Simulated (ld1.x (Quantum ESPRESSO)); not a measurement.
# Bromine: generating and testing a TM potential

Aim: build the potential from the settings below, then test how well it stands in for the atom: other configurations, scattering, ghost states and the plane-wave cutoff that it needs.

Method: ld1.x (Quantum ESPRESSO) 7.5, PBEsol, scalar-relativistic.

**1. The atom and the settings**

The settings as typed:

```json
{
 "element": "bromine (Br, Z = 35)",
 "type": "norm-conserving Troullier–Martins (Kleinman–Bylander form)",
 "frozen core": "[Ar]",
 "valence charge": "17",
 "reference configuration": "3d10 4s2 4p5",
 "partial waves": "4s (bound): rc 1.55 bohr; 4p (bound): rc 1.15 bohr; 3d (bound): rc 0.80 bohr",
 "local potential": "the d channel",
 "core correction": "a·sin(br)/r model core inside 0.65 bohr"
}
```

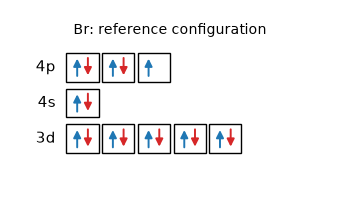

The outer shells as boxes. The arrows follow Hund's rule for the drawing; the calculation itself is spin-unpolarised.

**2. The generation run**

The input, Br.in:

```
 &input
   title='Br', zed=35., rel=1, dft='PBESOL', iswitch=3,
   config='[Ar] 3d10 4s2 4p5',
   nld=3, rlderiv=1.70, eminld=-7.0, emaxld=5.0, deld=0.02
 /
 &inputp
   pseudotype=2, tm=.true., lloc=2,
   nlcc=.true., rcore=0.65,
   file_pseudopw='Br.UPF', file_wfcaegen='ae.wfc', file_wfcncgen='nc.wfc', file_beta='beta', file_chi='chi'
 /
3
4S  1  0   2.00   0.00  1.55  1.55  0.0
4P  2  1   5.00   0.00  1.15  1.15  0.0
3D  3  2  10.00   0.00  0.80  0.80  0.0
 &test
   configts(1)='3d10 4s2 4p5'
 /
```

Command:

```console
ld1.x < Br.in > Br.out
```

Output in Br.out (without the banner and most projector matrices):

```text
     Program LD1 v.7.5
     --------------------------- All-electron run ----------------------------

     Br
     scalar relativistic calculation

     atomic number is 35.00
     dft =PBESOL   lsd =0 sic =0 latt =0  beta=0.20 tr2=1.0E-14
     Exchange-correlation= PBESOL
                           (   1   4  10   8   0   0   0)
     mesh =1213 r(mesh) =  98.95369 a.u. xmin = -7.00 dx = 0.01250
     1 Ry =  13.60569312 eV, c = 137.03599908

     n l     nl                  e(Ry)          e(Ha)          e(eV)
     1 0     1S 1( 2.00)      -978.1205      -489.0602    -13308.0068
     2 0     2S 1( 2.00)      -127.2866       -63.6433     -1731.8218
     2 1     2P 1( 6.00)      -112.2954       -56.1477     -1527.8567
     3 0     3S 1( 2.00)       -17.4656        -8.7328      -237.6322
     3 1     3P 1( 6.00)       -12.7341        -6.3670      -173.2562
     3 2     3D 1(10.00)        -4.9033        -2.4516       -66.7125
     4 0     4S 1( 2.00)        -1.4798        -0.7399       -20.1335
     4 1     4P 1( 5.00)        -0.5773        -0.2887        -7.8550

     final scf error:  7.4E-15 reached in  39 iterations

     Etot =   -5209.380599 Ry,   -2604.690299 Ha,  -70877.233786 eV

     Ekin =    5321.606074 Ry,    2660.803037 Ha,   72404.139158 eV
     Encl =  -12565.313761 Ry,   -6282.656881 Ha, -170959.803030 eV
     Eh   =    2215.008365 Ry,    1107.504183 Ha,   30136.724081 eV
     Exc  =    -180.681276 Ry,     -90.340638 Ha,   -2458.293996 eV

     normalization and overlap integrals

     s(1S/1S) =  1.000000  <r> =   0.0428  <r2> =    0.0025  r(max) =   0.0279
     s(2S/2S) =  1.000000  <r> =   0.1897  <r2> =    0.0424  r(max) =   0.1584
     s(2P/2P) =  1.000000  <r> =   0.1655  <r2> =    0.0335  r(max) =   0.1280
     s(3S/3S) =  1.000000  <r> =   0.5519  <r2> =    0.3504  r(max) =   0.4817
     s(3P/3P) =  1.000000  <r> =   0.5645  <r2> =    0.3734  r(max) =   0.4817
     s(3D/3D) =  1.000000  <r> =   0.5906  <r2> =    0.4330  r(max) =   0.4305
     s(4S/4S) =  1.000000  <r> =   1.6743  <r2> =    3.2196  r(max) =   1.4115
     s(4P/4P) =  1.000000  <r> =   2.1020  <r2> =    5.2139  r(max) =   1.6606

     ------------------------ End of All-electron run ------------------------

     --------------------- Generating NC pseudopotential ---------------------

      Generating local pot.: lloc=2, matching radius rcloc =   0.8000

      Computing core charge for nlcc:

       r > 0.65 : true rho core
       r < 0.65 : rho core = a sin(br)/r    a=  30.56  b=   3.84

      Integrated core pseudo-charge :   7.80

      Wfc   4S  rcut= 1.560  Using Troullier-Martins method

      Wfc   4P  rcut= 1.156  Using Troullier-Martins method

     ------------------- End of pseudopotential generation -------------------

     [... the all-electron block is printed once more ...]


     Computing logarithmic derivative in   1.69202
     Computing logarithmic derivative in   1.69202
     Computing the partial wave expansion
     R is outside the sphere for l=    0 j= 0.00
     R is outside the sphere for l=    1 j= 0.00
       no projector for channel:   2

     ---------------------- Testing the pseudopotential ----------------------

     Br
     scalar relativistic calculation

     atomic number is 35.00   valence charge is 17.00
     dft =PBESOL   lsd =0 sic =0 latt =0  beta=0.20 tr2=1.0E-14
     mesh =1213 r(mesh) =  98.95369 xmin = -7.00 dx = 0.01250

     n l     nl             e AE (Ry)        e PS (Ry)    De AE-PS (Ry)
     3 2     3D   1(10.00)       -4.90328       -4.90338        0.00010
     1 0     4S   1( 2.00)       -1.47978       -1.47980        0.00001
     2 1     4P   1( 5.00)       -0.57733       -0.57730       -0.00003

     eps = 6.2E-15  iter = 29

     Etot =   -5209.380599 Ry,   -2604.690299 Ha,  -70877.233786 eV
     Etotps =  -325.180193 Ry,    -162.590097 Ha,   -4424.301922 eV

     Ekin =     380.098510 Ry,     190.049255 Ha,    5171.503677 eV
     Encl =    -913.093310 Ry,    -456.546655 Ha,  -12423.267367 eV
     Ehrt =     257.613416 Ry,     128.806708 Ha,    3505.009082 eV
     Ecxc =     -59.398583 Ry,     -29.699291 Ha,    -808.158889 eV
     (Ecc =     -18.526467 Ry,      -9.263233 Ha,    -252.065419 eV)
     Epseu=       9.599774 Ry,       4.799887 Ha,     130.611575 eV

     ---------------------- End of pseudopotential test ----------------------
```

It took 1.6 s on 1 thread of Neoverse-V2, shared host. (Generation and the later configuration tests together.)

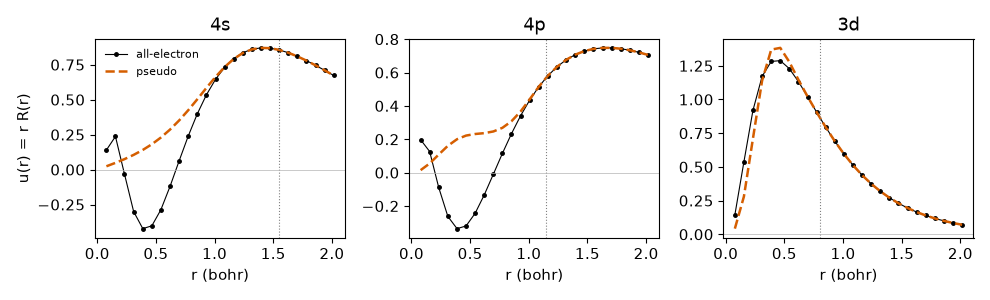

All-electron and pseudo partial waves (4s, 4p, 3d), with the matching radii dotted. The curves join 26 sampled radii, too few to resolve the innermost nodes.

**3. Configuration tests**

The input, Br.test.in:

```
 &input
   title='Br', zed=35., rel=1, dft='PBESOL', iswitch=2,
   config='[Ar] 3d10 4s2 4p5'
 /
 &test
   file_pseudo='Br.UPF', nconf=8,
   configts(1)='3d10 4s2 4p5',
   configts(2)='3d10 4s2 4p4',
   configts(3)='3d10 4s2 4p3',
   configts(4)='3d10 4s2 4p2',
   configts(5)='3d9 4s2 4p5',
   configts(6)='3d10 4s2 4p1',
   configts(7)='3d10 4s1 4p6',
   configts(8)='3d10 4s2 4p4.5'
 /
```

Command:

```console
ld1.x < Br.test.in > Br.test.out
```

Br.test.out, the pseudopotential blocks, each with the warnings that came before it:

```text
     ---------------------- Testing the pseudopotential ----------------------

     Br
     scalar relativistic calculation

     atomic number is 35.00   valence charge is 17.00
     dft =PBESOL   lsd =0 sic =0 latt =0  beta=0.20 tr2=1.0E-14
     mesh =1213 r(mesh) =  98.95369 xmin = -7.00 dx = 0.01250

     n l     nl             e AE (Ry)        e PS (Ry)    De AE-PS (Ry)
     3 2     3D   1(10.00)       -4.90328       -4.90338        0.00010
     1 0     4S   1( 2.00)       -1.47978       -1.47980        0.00001
     2 1     4P   1( 5.00)       -0.57733       -0.57730       -0.00003

     eps = 7.3E-15  iter = 30

     Etot =   -5209.380599 Ry,   -2604.690299 Ha,  -70877.233786 eV
     Etotps =  -325.180194 Ry,    -162.590097 Ha,   -4424.301931 eV

     Ekin =     380.098511 Ry,     190.049255 Ha,    5171.503691 eV
     Encl =    -913.093312 Ry,    -456.546656 Ha,  -12423.267398 eV
     Ehrt =     257.613417 Ry,     128.806708 Ha,    3505.009090 eV
     Ecxc =     -59.398583 Ry,     -29.699291 Ha,    -808.158891 eV
     (Ecc =     -18.526467 Ry,      -9.263233 Ha,    -252.065419 eV)
     Epseu=       9.599774 Ry,       4.799887 Ha,     130.611577 eV

     ---------------------- End of pseudopotential test ----------------------

     ---------------------- Testing the pseudopotential ----------------------

     Br
     [...]
     n l     nl             e AE (Ry)        e PS (Ry)    De AE-PS (Ry)
     3 2     3D   1(10.00)       -5.72650       -5.72213       -0.00437
     1 0     4S   1( 2.00)       -2.23456       -2.23379       -0.00077
     2 1     4P   1( 4.00)       -1.28438       -1.28382       -0.00055

     eps = 6.7E-15  iter = 26

     Etot =   -5208.457936 Ry,   -2604.228968 Ha,  -70864.680322 eV
     Etotps =  -324.257618 Ry,    -162.128809 Ha,   -4411.749638 eV
     dEtot_ae =       0.922663 Ry
     dEtot_ps =       0.922577 Ry,   Delta E=       0.000086 Ry

     [...]
     ---------------------- End of pseudopotential test ----------------------

     ---------------------- Testing the pseudopotential ----------------------

     Br
     [...]
     n l     nl             e AE (Ry)        e PS (Ry)    De AE-PS (Ry)
     3 2     3D   1(10.00)       -6.67260       -6.66078       -0.01182  !
     1 0     4S   1( 2.00)       -3.07656       -3.07449       -0.00207
     2 1     4P   1( 3.00)       -2.07585       -2.07427       -0.00158

     eps = 5.7E-15  iter = 25

     Etot =   -5206.784285 Ry,   -2603.392143 Ha,  -70841.909142 eV
     Etotps =  -322.584706 Ry,    -161.292353 Ha,   -4388.988512 eV
     dEtot_ae =       2.596313 Ry
     dEtot_ps =       2.595488 Ry,   Delta E=       0.000825 Ry

     [...]
     ---------------------- End of pseudopotential test ----------------------

     ---------------------- Testing the pseudopotential ----------------------

     Br
     [...]
     n l     nl             e AE (Ry)        e PS (Ry)    De AE-PS (Ry)
     3 2     3D   1(10.00)       -7.72184       -7.69949       -0.02235  !
     1 0     4S   1( 2.00)       -3.98665       -3.98297       -0.00368
     2 1     4P   1( 2.00)       -2.93419       -2.93111       -0.00309

     eps = 7.8E-15  iter = 22

     Etot =   -5204.284670 Ry,   -2602.142335 Ha,  -70807.900139 eV
     Etotps =  -320.086972 Ry,    -160.043486 Ha,   -4355.005111 eV
     dEtot_ae =       5.095929 Ry
     dEtot_ps =       5.093222 Ry,   Delta E=       0.002707 Ry

     [...]
     ---------------------- End of pseudopotential test ----------------------

     BEWARE! Errors in PS-KS equations
     Warning: n=1, l=0 expected 0 nodes, found 1
     Warning: n=2, l=1 expected 0 nodes, found 1
     Warning: n=3, l=2 expected 0 nodes, found 1
     ---------------------- Testing the pseudopotential ----------------------

     Br
     [...]
     n l     nl             e AE (Ry)        e PS (Ry)    De AE-PS (Ry)
     3 2     3D   1( 9.00)       -6.67121       -0.52514       -6.14607  !
     1 0     4S   1( 2.00)       -2.43411       -0.09150       -2.34261  !
     2 1     4P   1( 5.00)       -1.41903       -0.03130       -1.38773  !

     eps = 1.7E-15  iter = 30

     Etot =   -5203.615399 Ry,   -2601.807700 Ha,  -70798.794254 eV
     Etotps =   -23.592208 Ry,     -11.796104 Ha,    -320.988343 eV
     dEtot_ae =       5.765199 Ry
     dEtot_ps =     301.587986 Ry,   Delta E=    -295.822787 Ry

     [...]
     ---------------------- End of pseudopotential test ----------------------

     ---------------------- Testing the pseudopotential ----------------------

     Br
     [...]
     n l     nl             e AE (Ry)        e PS (Ry)    De AE-PS (Ry)
     3 2     3D   1(10.00)       -8.86169       -8.82578       -0.03592  !
     1 0     4S   1( 2.00)       -4.95126       -4.94611       -0.00515  !
     2 1     4P   1( 1.00)       -3.84632       -3.84143       -0.00489

     eps = 9.8E-15  iter = 19

     Etot =   -5200.898930 Ry,   -2600.449465 Ha,  -70761.834802 eV
     Etotps =  -316.704643 Ry,    -158.352322 Ha,   -4308.986186 eV
     dEtot_ae =       8.481669 Ry
     dEtot_ps =       8.475551 Ry,   Delta E=       0.006118 Ry

     [...]
     ---------------------- End of pseudopotential test ----------------------

     ---------------------- Testing the pseudopotential ----------------------

     Br
     [...]
     n l     nl             e AE (Ry)        e PS (Ry)    De AE-PS (Ry)
     3 2     3D   1(10.00)       -5.01674       -5.00678       -0.00996  !
     1 0     4S   1( 1.00)       -1.53804       -1.53790       -0.00014
     2 1     4P   1( 6.00)       -0.62129       -0.62105       -0.00024

     eps = 4.2E-15  iter = 30

     Etot =   -5208.470972 Ry,   -2604.235486 Ha,  -70864.857684 eV
     Etotps =  -324.270449 Ry,    -162.135225 Ha,   -4411.924221 eV
     dEtot_ae =       0.909627 Ry
     dEtot_ps =       0.909745 Ry,   Delta E=      -0.000118 Ry

     [...]
     ---------------------- End of pseudopotential test ----------------------

     ---------------------- Testing the pseudopotential ----------------------

     Br
     [...]
     n l     nl             e AE (Ry)        e PS (Ry)    De AE-PS (Ry)
     3 2     3D   1(10.00)       -5.29780       -5.29602       -0.00178
     1 0     4S   1( 2.00)       -1.84461       -1.84430       -0.00031
     2 1     4P   1( 4.50)       -0.91882       -0.91858       -0.00023

     eps = 1.1E-15  iter = 28

     Etot =   -5209.007714 Ry,   -2604.503857 Ha,  -70872.160430 eV
     Etotps =  -324.807300 Ry,    -162.403650 Ha,   -4419.228443 eV
     dEtot_ae =       0.372885 Ry
     dEtot_ps =       0.372894 Ry,   Delta E=      -0.000010 Ry

     [...]
     ---------------------- End of pseudopotential test ----------------------
```

1 test gave no usable energy difference (3d9 4s2 4p5).

The tests as a table, with energies relative to 3d10 4s2 4p5.

| valence configuration | charge | ΔE all-electron (eV) | error AE − PS (meV) |
| --- | --- | --- | --- |
| 3d10 4s2 4p4 | +1 | 12.553 | +1.2 |
| 3d10 4s2 4p3 | +2 | 35.325 | +11 |
| 3d10 4s2 4p2 | +3 | 69.334 | +37 |
| 3d10 4s2 4p1 | +4 | 115.399 | +83 |
| 3d10 4s1 4p6 | 0 | 12.376 | -1.6 |
| 3d10 4s2 4p4.5 | +0.5 | 5.073 | -0.1 |

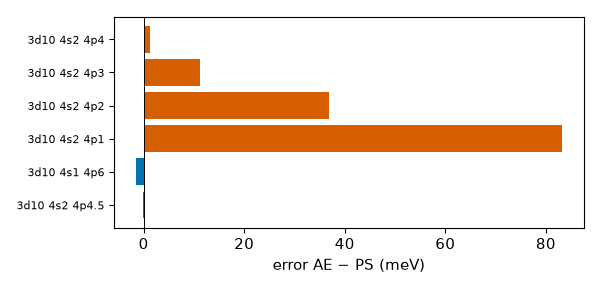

Error of the potential in each test configuration.

**4. Logarithmic derivatives**

Taken from the files of the generation run. The phase is arctan(r·u′/u) with u = r·R, unwrapped, with energies in Ry. A pole is an energy at which the radial function vanishes at the test radius. The pseudo phase is shifted by a multiple of π to meet the all-electron one at the reference energy. Levels narrower than the energy grid can be missing from the poles. The last column is the largest difference on the grid between −1 and +1 Ry.

| channel | radius (bohr) | reference (Ry) | poles AE | poles PS | window around the reference with phases within 0.05 rad (Ry) | largest difference near zero (rad) |
| --- | --- | --- | --- | --- | --- | --- |
| s | 1.69 | -1.48 | 2.51 | 1.69 | below 1.6 | 0.024 |
| p | 1.69 | -0.58 | 4.49 | 4.11 | the whole range | 0.006 |
| d | 1.69 | -4.90 | -4.81 | -4.81 | below 1.6 | 0.019 |

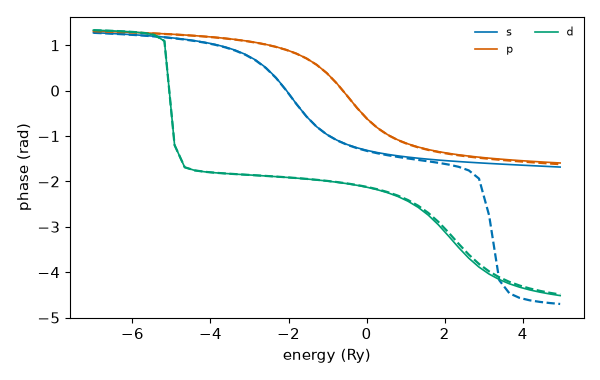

Phases by channel: all-electron solid, pseudo dashed.

**5. Cutoff and ghost test in a Bessel basis**

A separate test, outside the generator: the pseudo-atom's Hamiltonian at the reference potential is diagonalised in spherical Bessel functions j_l(qr) that vanish at 20 bohr, with q² up to the cutoff.

All-electron valence levels (Ry): 4s -1.4798, 4p -0.5773, 3d -4.9033. The lowest levels of each channel (Ry) by cutoff; the last column sums, over occupied levels, occupation times the distance from the level at 400 Ry. A positive value at high cutoff is not a bound level.

| cutoff (Ry) | s #1 | s #2 | p #1 | p #2 | d #1 | f #1 | Σ f·Δε (mRy) |
| --- | --- | --- | --- | --- | --- | --- | --- |
| 8 | -1.6436 | -0.1228 | -0.5885 | 0.0328 | 0.0706 | 0.1180 | 50117.0 |
| 25 | -15.9388 | -1.4659 | -0.6400 | 0.0318 | 0.0360 | 0.1180 | 49728.9 |
| 50 | -41.1537 | -1.4787 | -0.7753 | 0.0290 | -0.3830 | 0.1180 | 46189.5 |
| 100 | -55.3844 | -1.4797 | -11.3614 | -0.5765 | -1.7056 | 0.1180 | 31975.0 |
| 180 | -59.7746 | -1.4798 | -15.7584 | -0.5768 | -4.0987 | 0.1180 | 8042.2 |
| 400 | -60.0920 | -1.4798 | -16.7667 | -0.5773 | -4.9027 | 0.1180 | 0.0 |

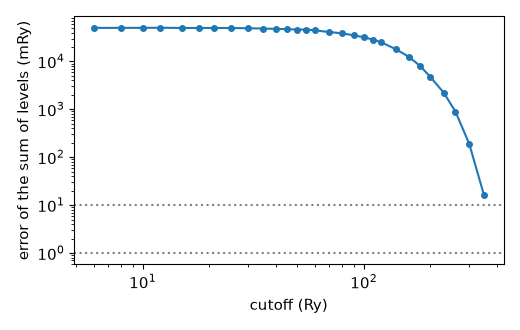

Occupation-weighted error of the valence levels against the cutoff; the dotted lines mark 10 and 1 mRy.

The sum stays within 10 mRy only somewhere over 300 Ry and within 1 mRy only somewhere over 300 Ry. The sum leaves out empty levels, which can need more. Ghost test: ghost states, bound below the all-electron valence or empty levels of the same l: s at -817.6 eV, p at -228.1 eV.

**6. Outcome**

| quantity | value |
| --- | --- |
| cutoffs for 10 and 1 mRy, occupied levels | over 300 Ry and over 300 Ry |
| bound ghosts | s at -817.59 eV, p at -228.12 eV |
| largest test error (AE − PS) | +83 meV, for 3d10 4s2 4p1 (1 test unsolved) |
| largest phase difference near zero energy, channels read | 0.024 rad |

**Reading.** It has a bound ghost (s, p), a state that the atom doesn't have, and that rules the file out. The worst unpolarised test, 3d10 4s2 4p1, is off by 83 meV on 115.4 eV; by total energies transferability rates as fair where solved. That test lies far up in energy; among those under 40 eV, nearer to bonding, the largest error is 11 meV. Of the tests 1 gave no usable energy difference, which is a warning in itself. It counts as very hard, with over 300 Ry needed at the looser tolerance. The slowest occupied level is 3d: taken alone it needs over 300 Ry to come within 1 mRy, against 100 Ry for 4p. Near zero energy the phases of the channels with partial waves agree within 0.024 rad. In the s channel the atom's pole at 2.51 Ry sits lower, at 1.69 Ry, in the pseudo curve.
